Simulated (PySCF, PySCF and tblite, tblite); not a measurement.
# C4H3NO: conformers and averaged spectra

Aim: find the conformers of C4H3NO (`C=CC(=O)C#N`), weigh them, and average their properties.

Programs: PySCF 2.14.0 with density-fitted response routines of our own, and tblite 0.8.0. All values are computed, except where a source is named. Atoms count from 0 throughout.

### Step 1. The starting structure

9 atoms, charge 0, multiplicity 1; geometry from: MMFF94s geometry.

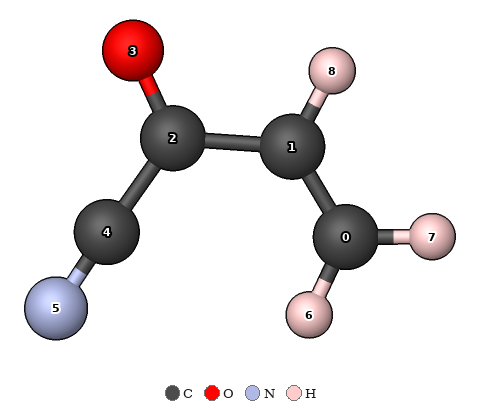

The starting geometry (carbon dark grey, oxygen red, nitrogen light blue, hydrogen pink), atoms numbered.

### Step 2. GFN2-xTB relaxation, conformer 1

What the job is given:

```
{"job": {"xc": "GFN2-xTB", "basis": "xTB", "kind": "relax"}, "charge": 0, "multiplicity": 1}
C     -1.347000     0.443300     0.014500
C     -0.569600    -0.611100    -0.195600
C      0.931900    -0.603300    -0.080500
O      1.536900    -1.636200    -0.301000
C      1.652000     0.611200     0.261100
N      2.198700     1.600300     0.523100
H     -0.979100     1.434800     0.271600
H     -2.427900     0.352300    -0.075100
H     -0.982500    -1.585200    -0.443200
```

Command:

```
> OMP_NUM_THREADS=1 python ens_run.py task.json out
```

One launch serves the whole session.

Standard output:

```text
step      E/eV     max force
  0    -461.73574    1.967
  1    -461.67302    6.185
  2    -461.78500    0.529
  3    -461.79493    0.483
  4    -461.80845    0.255
  5    -461.81441    0.172
  6    -461.81587    0.156
  7    -461.81851    0.138
  8    -461.81991    0.138
  9    -461.82149    0.150
 10    -461.82299    0.171
 11    -461.82515    0.151
 12    -461.82791    0.159
 13    -461.83031    0.155
 14    -461.83208    0.115
 15    -461.83339    0.105
 16    -461.83449    0.097
 17    -461.83528    0.081
 18    -461.83590    0.075
 19    -461.83648    0.074
 20    -461.83705    0.077
 21    -461.83750    0.066
 22    -461.83778    0.050
 23    -461.83797    0.048
 24    -461.83811    0.038
 25    -461.83811    0.038
 26    -461.83817    0.031
 27    -461.83821    0.129
 28    -461.83830    0.052
 29    -461.83836    0.047
 30    -461.83843    0.024
 31    -461.83848    0.016
 32    -461.83849    0.019
 33    -461.83852    0.016
 34    -461.83854    0.011
 35    -461.83854    0.009
 36    -461.83855    0.013
 37    -461.83856    0.012
 38    -461.83857    0.007
 39    -461.83857    0.006
 40    -461.83857    0.006
 41    -461.83858    0.006
 42    -461.83858    0.003
```

The energy fell by 0.103 eV, and the atoms moved 0.10 Å (root mean square).

**GFN2-xTB relaxation, conformer 2**

What the job is given:

```
{"job": {"xc": "GFN2-xTB", "basis": "xTB", "kind": "relax"}, "charge": 0, "multiplicity": 1}
C     -1.483500    -0.643200    -0.352100
C     -0.301200    -0.056500    -0.528000
C      0.623200     0.186700     0.640900
O      0.304000    -0.115000     1.775000
C      1.896900     0.822500     0.384900
N      2.907600     1.331800     0.120200
H     -1.846500    -0.946800     0.625400
H     -2.141700    -0.814700    -1.193200
H      0.054800     0.241300    -1.498400
```

Standard output:

```text
step      E/eV     max force
  0    -461.74107    2.248
  1    -461.63316    7.343
  2    -461.78636    0.501
  3    -461.79404    0.471
  4    -461.80641    0.315
  5    -461.81235    0.164
  6    -461.81381    0.140
  7    -461.81641    0.099
  8    -461.81727    0.090
  9    -461.81778    0.071
 10    -461.81829    0.087
 11    -461.81901    0.128
 12    -461.81969    0.118
 13    -461.82028    0.075
 14    -461.82078    0.055
 15    -461.82126    0.065
 16    -461.82164    0.066
 17    -461.82192    0.058
 18    -461.82213    0.047
 19    -461.82232    0.048
 20    -461.82249    0.048
 21    -461.82261    0.038
 22    -461.82261    0.038
 23    -461.82266    0.036
 24    -461.82269    0.121
 25    -461.82276    0.042
 26    -461.82279    0.027
 27    -461.82283    0.020
 28    -461.82301    0.075
 29    -461.82307    0.045
 30    -461.82312    0.022
 31    -461.82315    0.022
 32    -461.82317    0.020
 33    -461.82318    0.010
 34    -461.82319    0.010
 35    -461.82320    0.013
 36    -461.82321    0.015
 37    -461.82322    0.011
 38    -461.82323    0.009
 39    -461.82324    0.012
 40    -461.82325    0.011
 41    -461.82326    0.009
 42    -461.82327    0.007
 43    -461.82327    0.010
 44    -461.82328    0.009
 45    -461.82328    0.005
 46    -461.82328    0.004
```

Relaxing gained 0.082 eV and moved the atoms by 0.06 Å on average (rms).

### Step 3. DFT optimisation, start 1: PBE0-D3(BJ)/def2-SVP

What the job is given:

```
{"job": {"kind": "geom", "xc": "PBE0", "basis": "def2-SVP", "d3": "d3bj", "grid": 1, "maxiter": 40}, "charge": 0, "multiplicity": 1}
C     -1.287356     0.454085     0.020744
C     -0.553295    -0.633283    -0.190580
C      0.915445    -0.658038    -0.101439
O      1.622881    -1.417343    -0.721920
C      1.485150     0.324386     0.814490
N      1.954270     1.086486     1.527589
H     -0.842369     1.403062     0.275792
H     -2.361654     0.430663    -0.054768
H     -0.999342    -1.584835    -0.446587
```

Standard output:

```text
step      E/eV     max force
  0     -7717.31012   1.7841
  1     -7717.39479   0.6474
  2     -7717.40696   1.1521
  3     -7717.40888   1.2431
  4     -7717.42231   0.7361
  5     -7717.42663   0.3879
  6     -7717.43268   0.2663
  7     -7717.43403   0.0753
  8     -7717.43525   0.1216
  9     -7717.43537   0.0407
 10     -7717.43538   0.0151
```

Wall time 27 s (1 thread of Arm Neoverse V2, shared host); peak memory 0.38 GiB.

The energy fell by 0.125 eV, and the atoms moved 0.27 Å (root mean square).

### Step 4. DFT optimisation, start 2: PBE0-D3(BJ)/def2-SVP

What the job is given:

```
{"job": {"kind": "geom", "xc": "PBE0", "basis": "def2-SVP", "d3": "d3bj", "grid": 1, "maxiter": 40}, "charge": 0, "multiplicity": 1}
C     -1.465957    -0.626207    -0.366865
C     -0.273061    -0.054756    -0.495752
C      0.583807     0.169896     0.685474
O      0.574869    -0.495575     1.694130
C      1.473723     1.311231     0.514935
N      2.162857     2.211105     0.357283
H     -1.818367    -0.931397     0.606105
H     -2.114141    -0.803834    -1.207547
H      0.118108     0.265679    -1.450952
```

Standard output:

```text
step      E/eV     max force
  0     -7717.28036   1.7818
  1     -7717.35429   0.6486
  2     -7717.36351   0.9804
  3     -7717.37062   0.5066
  4     -7717.37548   0.4798
  5     -7717.37629   1.0540
  6     -7717.38118   0.1988
  7     -7717.38229   0.0906
  8     -7717.38342   0.1696
  9     -7717.38398   0.1388
 10     -7717.38417   0.0601
 11     -7717.38421   0.0177
```

Run time: 28 s. Hardware: 1 thread of Arm Neoverse V2, shared host; peak memory 0.38 GiB.

Gain 0.104 eV; displacement 0.29 Å root mean square.

### Step 5. Shieldings, conformer 1: PBE0/pcSseg-1 in chloroform

What the job is given:

```
{"job": {"xc": "PBE0", "basis": "pcSseg-1", "solvent": "chloroform", "kind": "nmr", "pop": true}, "charge": 0, "multiplicity": 1}
C     -1.302006     0.421324     0.109079
C     -0.552147    -0.612044    -0.290375
C      0.892453    -0.716153    -0.028061
O      1.580126    -1.644211    -0.374235
C      1.506342     0.413025     0.710087
N      2.016988     1.280553     1.281431
H     -0.869035     1.260432     0.663403
H     -2.372466     0.461149    -0.104159
H     -0.966524    -1.458892    -0.843850
```

Standard output:

```text
coarse grid: 8352 points
cycle   1  E = -283.6133241505  dE =  8.956e-01  |g| = 8.177e-01  |ddm| = 2.915e+00
cycle   2  E = -283.1164639464  dE =  4.969e-01  |g| = 1.798e+00  |ddm| = 2.138e+00
cycle   3  E = -283.7456458590  dE = -6.292e-01  |g| = 1.032e-01  |ddm| = 1.598e+00
cycle   4  E = -283.7472899179  dE = -1.644e-03  |g| = 6.732e-02  |ddm| = 1.131e-01
cycle   5  E = -283.7482018801  dE = -9.120e-04  |g| = 2.582e-02  |ddm| = 5.302e-02
cycle   6  E = -283.7483309585  dE = -1.291e-04  |g| = 6.620e-03  |ddm| = 2.055e-02
cycle   7  E = -283.7483400593  dE = -9.101e-06  |g| = 2.322e-03  |ddm| = 5.654e-03
final grid: 83152 points
cycle   8  E = -283.7940227125  dE =  8.334e-06  |g| = 1.385e-02  |ddm| = 2.211e-02
cycle   9  E = -283.7939037674  dE =  1.189e-04  |g| = 2.832e-02  |ddm| = 3.140e-02
cycle  10  E = -283.7940609012  dE = -1.571e-04  |g| = 1.174e-03  |ddm| = 2.168e-02
cycle  11  E = -283.7940612062  dE = -3.050e-07  |g| = 2.705e-04  |ddm| = 9.002e-04
cycle  12  E = -283.7940612200  dE = -1.372e-08  |g| = 1.416e-04  |ddm| = 2.716e-04
cycle  13  E = -283.7940612236  dE = -3.668e-09  |g| = 5.317e-05  |ddm| = 1.094e-04
cycle  14  E = -283.7940612242  dE = -5.917e-10  |g| = 1.635e-05  |ddm| = 4.178e-05
converged SCF energy = -283.7940612242

GIAO shielding tensors (ppm)
atom      isotropic    diamagn.    paramagn.     s11        s22        s33       span
  0 C       28.977     256.288    -227.310    -99.921     15.505    171.348    271.269
  1 C       39.387     256.577    -217.190    -59.971     39.331    138.801    198.772
  2 C       10.802     247.081    -236.280    -95.424     49.048     78.781    174.206
  3 O     -328.913     397.069    -725.982   -916.847   -422.452    352.561   1269.408
  4 C       67.183     262.471    -195.288    -49.178    -38.080    288.807    337.985
  5 N      -37.018     338.938    -375.956   -189.487   -187.855    266.288    455.775
  6 H       23.874      31.016      -7.142     20.506     23.899     27.216      6.709
  7 H       23.875      28.171      -4.295     21.088     24.123     26.415      5.328
  8 H       24.533      29.890      -5.357     22.929     23.466     27.204      4.275
```

Wall time 6.2 s (1 thread of Arm Neoverse V2, shared host); peak memory 0.56 GiB.

In short: HOMO -8.81 eV, LUMO -2.91 eV; dipole 4.89 D.

### Step 6. Single-point energy, conformer 1: B3LYP/def2-TZVP in chloroform

The job, as its differences from that of step 5:

```diff
@@ -1,2 +1,2 @@
-{"job": {"xc": "PBE0", "basis": "pcSseg-1", "solvent": "chloroform", "kind": "nmr", "pop": true}, "charge": 0, "multiplicity": 1}
+{"job": {"xc": "B3LYP", "basis": "def2-TZVP", "solvent": "chloroform", "kind": "sp"}, "charge": 0, "multiplicity": 1}
 C     -1.302006     0.421324     0.109079
```

Standard output:

```text
coarse grid: 8352 points
cycle   1  E = -284.1188934524  dE =  8.737e-01  |g| = 8.971e-01  |ddm| = 2.641e+00
cycle   2  E = -283.4338834457  dE =  6.850e-01  |g| = 2.073e+00  |ddm| = 2.753e+00
cycle   3  E = -284.2688751220  dE = -8.350e-01  |g| = 1.509e-01  |ddm| = 2.170e+00
cycle   4  E = -284.2729539218  dE = -4.079e-03  |g| = 8.639e-02  |ddm| = 1.445e-01
cycle   5  E = -284.2745457279  dE = -1.592e-03  |g| = 3.007e-02  |ddm| = 6.230e-02
cycle   6  E = -284.2747184157  dE = -1.727e-04  |g| = 1.021e-02  |ddm| = 2.612e-02
cycle   7  E = -284.2747379712  dE = -1.956e-05  |g| = 3.620e-03  |ddm| = 8.542e-03
cycle   8  E = -284.2747405719  dE = -2.601e-06  |g| = 1.305e-03  |ddm| = 3.696e-03
final grid: 83152 points
cycle   9  E = -284.2701672657  dE = -3.092e-05  |g| = 5.001e-03  |ddm| = 6.421e-02
cycle  10  E = -284.2701559397  dE =  1.133e-05  |g| = 8.997e-03  |ddm| = 8.074e-03
cycle  11  E = -284.2701722664  dE = -1.633e-05  |g| = 1.697e-03  |ddm| = 6.348e-03
cycle  12  E = -284.2701727634  dE = -4.970e-07  |g| = 3.701e-04  |ddm| = 1.545e-03
cycle  13  E = -284.2701727851  dE = -2.167e-08  |g| = 2.005e-04  |ddm| = 2.934e-04
cycle  14  E = -284.2701727932  dE = -8.120e-09  |g| = 7.079e-05  |ddm| = 1.499e-04
cycle  15  E = -284.2701727941  dE = -9.524e-10  |g| = 2.015e-05  |ddm| = 5.969e-05
converged SCF energy = -284.2701727941
```

It took 5.9 s on 1 thread of Arm Neoverse V2, shared host; peak memory 0.8 GiB.

Key values: HOMO -8.50 eV, LUMO -3.11 eV; dipole 5.03 D.

### Step 7. Shieldings, conformer 2: PBE0/pcSseg-1 in chloroform

What the job is given:

```
{"job": {"xc": "PBE0", "basis": "pcSseg-1", "solvent": "chloroform", "kind": "nmr", "pop": false}, "charge": 0, "multiplicity": 1}
C     -1.426237    -0.753639    -0.390499
C     -0.376617     0.070058    -0.478845
C      0.479246     0.309062     0.703251
O      0.322294    -0.193669     1.788566
C      1.602076     1.246225     0.484901
N      2.483717     1.979188     0.325084
H     -1.650385    -1.248699     0.558561
H     -2.075039    -0.949162    -1.246949
H     -0.117218     0.586779    -1.407258
```

Standard output:

```text
coarse grid: 8352 points
cycle   1  E = -283.6103057777  dE =  8.933e-01  |g| = 8.214e-01  |ddm| = 2.902e+00
cycle   2  E = -283.1094092030  dE =  5.009e-01  |g| = 1.806e+00  |ddm| = 2.159e+00
cycle   3  E = -283.7439986578  dE = -6.346e-01  |g| = 9.895e-02  |ddm| = 1.622e+00
cycle   4  E = -283.7455597055  dE = -1.561e-03  |g| = 6.348e-02  |ddm| = 1.078e-01
cycle   5  E = -283.7463810914  dE = -8.214e-04  |g| = 2.353e-02  |ddm| = 5.076e-02
cycle   6  E = -283.7464864954  dE = -1.054e-04  |g| = 6.660e-03  |ddm| = 1.987e-02
cycle   7  E = -283.7464960549  dE = -9.559e-06  |g| = 1.829e-03  |ddm| = 5.514e-03
final grid: 83152 points
cycle   8  E = -283.7921482437  dE =  7.424e-06  |g| = 1.359e-02  |ddm| = 2.066e-02
cycle   9  E = -283.7920375543  dE =  1.107e-04  |g| = 2.773e-02  |ddm| = 3.138e-02
cycle  10  E = -283.7921842800  dE = -1.467e-04  |g| = 1.221e-03  |ddm| = 2.154e-02
cycle  11  E = -283.7921846280  dE = -3.479e-07  |g| = 2.467e-04  |ddm| = 9.524e-04
cycle  12  E = -283.7921846360  dE = -7.979e-09  |g| = 1.656e-04  |ddm| = 2.678e-04
cycle  13  E = -283.7921846412  dE = -5.272e-09  |g| = 4.552e-05  |ddm| = 1.234e-04
cycle  14  E = -283.7921846417  dE = -4.774e-10  |g| = 1.103e-05  |ddm| = 3.963e-05
converged SCF energy = -283.7921846417

GIAO shielding tensors (ppm)
atom      isotropic    diamagn.    paramagn.     s11        s22        s33       span
  0 C       34.165     253.475    -219.310    -90.666     13.903    179.258    269.924
  1 C       44.227     258.112    -213.885    -72.158     64.525    140.314    212.472
  2 C       13.621     246.546    -232.924    -96.086     47.917     89.033    185.119
  3 O     -298.589     399.168    -697.758   -862.791   -424.944    391.966   1254.757
  4 C       63.601     261.234    -197.632    -56.921    -40.308    288.034    344.955
  5 N      -33.381     338.976    -372.357   -197.849   -166.736    264.443    462.292
  6 H       23.865      29.356      -5.491     20.688     23.322     27.585      6.898
  7 H       24.400      28.101      -3.702     21.748     24.371     27.079      5.330
  8 H       24.375      30.924      -6.550     21.157     23.758     28.209      7.052
```

Wall time 5.1 s (1 thread of Arm Neoverse V2, shared host); peak memory 0.62 GiB.

Key values: HOMO -8.78 eV, LUMO -3.07 eV; dipole 5.07 D.

### Step 8. Single-point energy, conformer 2: B3LYP/def2-TZVP in chloroform

The job, as its differences from that of step 7:

```diff
@@ -1,2 +1,2 @@
-{"job": {"xc": "PBE0", "basis": "pcSseg-1", "solvent": "chloroform", "kind": "nmr", "pop": false}, "charge": 0, "multiplicity": 1}
+{"job": {"xc": "B3LYP", "basis": "def2-TZVP", "solvent": "chloroform", "kind": "sp"}, "charge": 0, "multiplicity": 1}
 C     -1.426237    -0.753639    -0.390499
```

Standard output:

```text
coarse grid: 8352 points
cycle   1  E = -284.1140186020  dE =  8.736e-01  |g| = 9.031e-01  |ddm| = 2.630e+00
cycle   2  E = -283.4163073878  dE =  6.977e-01  |g| = 2.090e+00  |ddm| = 2.428e+00
cycle   3  E = -284.2667856707  dE = -8.505e-01  |g| = 1.436e-01  |ddm| = 1.897e+00
cycle   4  E = -284.2705669145  dE = -3.781e-03  |g| = 8.048e-02  |ddm| = 1.476e-01
cycle   5  E = -284.2720077936  dE = -1.441e-03  |g| = 2.124e-02  |ddm| = 5.882e-02
cycle   6  E = -284.2720815035  dE = -7.371e-05  |g| = 1.069e-02  |ddm| = 2.473e-02
cycle   7  E = -284.2721035390  dE = -2.204e-05  |g| = 3.136e-03  |ddm| = 8.462e-03
cycle   8  E = -284.2721055679  dE = -2.029e-06  |g| = 6.097e-04  |ddm| = 3.075e-03
final grid: 83152 points
cycle   9  E = -284.2676840316  dE = -2.873e-05  |g| = 4.719e-03  |ddm| = 5.915e-02
cycle  10  E = -284.2676742741  dE =  9.757e-06  |g| = 8.460e-03  |ddm| = 7.852e-03
cycle  11  E = -284.2676884138  dE = -1.414e-05  |g| = 1.637e-03  |ddm| = 5.912e-03
cycle  12  E = -284.2676888855  dE = -4.717e-07  |g| = 2.373e-04  |ddm| = 1.383e-03
cycle  13  E = -284.2676888957  dE = -1.014e-08  |g| = 1.226e-04  |ddm| = 2.184e-04
cycle  14  E = -284.2676888982  dE = -2.554e-09  |g| = 6.540e-05  |ddm| = 9.653e-05
cycle  15  E = -284.2676888991  dE = -8.777e-10  |g| = 1.116e-05  |ddm| = 5.729e-05
converged SCF energy = -284.2676888991
```

Wall time 5.9 s (1 thread of Arm Neoverse V2, shared host); peak memory 0.8 GiB.

Key values: HOMO -8.50 eV, LUMO -3.29 eV; dipole 5.15 D.

### Step 9. Couplings, conformer 1: B3LYP/pcJ-1

What the job is given:

```
{"job": {"xc": "B3LYP", "basis": "pcJ-1", "kind": "j"}, "charge": 0, "multiplicity": 1}
C     -1.302006     0.421324     0.109079
C     -0.552147    -0.612044    -0.290375
C      0.892453    -0.716153    -0.028061
O      1.580126    -1.644211    -0.374235
C      1.506342     0.413025     0.710087
N      2.016988     1.280553     1.281431
H     -0.869035     1.260432     0.663403
H     -2.372466     0.461149    -0.104159
H     -0.966524    -1.458892    -0.843850
```

Standard output:

```text
coarse grid: 8352 points
cycle   1  E = -283.9355711821  dE =  8.721e-01  |g| = 9.115e-01  |ddm| = 2.844e+00
cycle   2  E = -283.1213813738  dE =  8.142e-01  |g| = 2.229e+00  |ddm| = 2.733e+00
cycle   3  E = -284.0949547827  dE = -9.736e-01  |g| = 1.451e-01  |ddm| = 2.140e+00
cycle   4  E = -284.0980913740  dE = -3.137e-03  |g| = 9.572e-02  |ddm| = 1.751e-01
cycle   5  E = -284.1001627247  dE = -2.071e-03  |g| = 2.648e-02  |ddm| = 8.322e-02
cycle   6  E = -284.1003254067  dE = -1.627e-04  |g| = 8.821e-03  |ddm| = 2.341e-02
cycle   7  E = -284.1003427583  dE = -1.735e-05  |g| = 3.247e-03  |ddm| = 7.640e-03
cycle   8  E = -284.1003442151  dE = -1.457e-06  |g| = 1.878e-03  |ddm| = 2.676e-03
final grid: 83152 points
cycle   9  E = -284.1589523992  dE = -9.799e-05  |g| = 8.487e-03  |ddm| = 1.545e-02
cycle  10  E = -284.1588897142  dE =  6.269e-05  |g| = 1.933e-02  |ddm| = 1.841e-02
cycle  11  E = -284.1589651774  dE = -7.546e-05  |g| = 1.859e-03  |ddm| = 1.413e-02
cycle  12  E = -284.1589657563  dE = -5.789e-07  |g| = 1.044e-03  |ddm| = 1.769e-03
cycle  13  E = -284.1589659457  dE = -1.894e-07  |g| = 5.067e-04  |ddm| = 9.170e-04
cycle  14  E = -284.1589659932  dE = -4.755e-08  |g| = 6.837e-05  |ddm| = 3.268e-04
cycle  15  E = -284.1589659942  dE = -9.699e-10  |g| = 2.147e-05  |ddm| = 5.442e-05
converged SCF energy = -284.1589659942

Indirect spin-spin couplings (Hz)
  i      j    bonds     total        FC       PSO       DSO        SD
  0 C    1 C    1     77.454    83.476   -10.071     0.145     3.904
  0 C    2 C    2      1.993     2.074     0.392    -0.005    -0.468
  0 C    3 O    3     -6.465    -1.516    -1.125     0.065    -3.888
  0 C    4 C    3     -0.390    -0.410    -0.046     0.043     0.024
  0 C    6 H    1    170.519   169.642    -0.185     0.562     0.500
  0 C    7 H    1    175.000   174.133    -0.126     0.485     0.509
  0 C    8 H    2      0.322     2.017    -1.138    -0.556    -0.001
  1 C    2 C    1     69.691    71.401    -2.874     0.285     0.879
  1 C    3 O    2     -1.972    -3.638     0.473     0.040     1.153
  1 C    4 C    2     24.411    24.302     0.148     0.033    -0.072
  1 C    5 N    3     -0.614    -0.577    -0.079     0.034     0.008
  1 C    6 H    2     -2.991    -1.028    -1.422    -0.454    -0.087
  1 C    7 H    2      0.267     2.049    -1.253    -0.490    -0.039
  1 C    8 H    1    176.708   175.516     0.012     0.820     0.359
  2 C    3 O    1     28.115    13.236    18.484    -0.073    -3.532
  2 C    4 C    1     79.191    80.087    -1.870     0.319     0.654
  2 C    5 N    2      2.869     3.552    -0.686     0.051    -0.049
  2 C    6 H    3     11.203    11.199    -0.106     0.123    -0.013
  2 C    7 H    3     17.759    17.827     0.363    -0.389    -0.042
  2 C    8 H    2      4.408     4.970    -0.427    -0.084    -0.052
  3 O    4 C    2     -4.595    -4.334    -0.103     0.020    -0.178
  3 O    5 N    3      3.690     0.287     1.775    -0.026     1.654
  3 O    6 H    4      0.715     0.777    -0.322     0.217     0.043
  3 O    7 H    4      0.730     0.450    -0.082     0.221     0.142
  3 O    8 H    3     -0.860    -1.219     0.338     0.053    -0.032
  4 C    5 N    1    -16.014    -9.130     0.113    -0.003    -6.995
  4 C    7 H    4     -0.287    -0.266     0.270    -0.263    -0.028
  4 C    8 H    3      7.820     7.696     0.447    -0.391     0.068
  5 N    7 H    5     -0.241    -0.216    -0.120     0.120    -0.025
  5 N    8 H    4     -0.409    -0.413    -0.208     0.181     0.032
  6 H    7 H    2      0.127    -0.319     3.556    -3.404     0.294
  6 H    8 H    3     19.697    19.958     2.625    -3.146     0.259
  7 H    8 H    3     11.845    12.236     0.352    -0.741    -0.002
```

It took 22 s on 1 thread of Arm Neoverse V2, shared host; peak memory 0.81 GiB.

In short: HOMO -8.55 eV, LUMO -3.24 eV; dipole 4.10 D.

(Continued in part 2 of 2.)
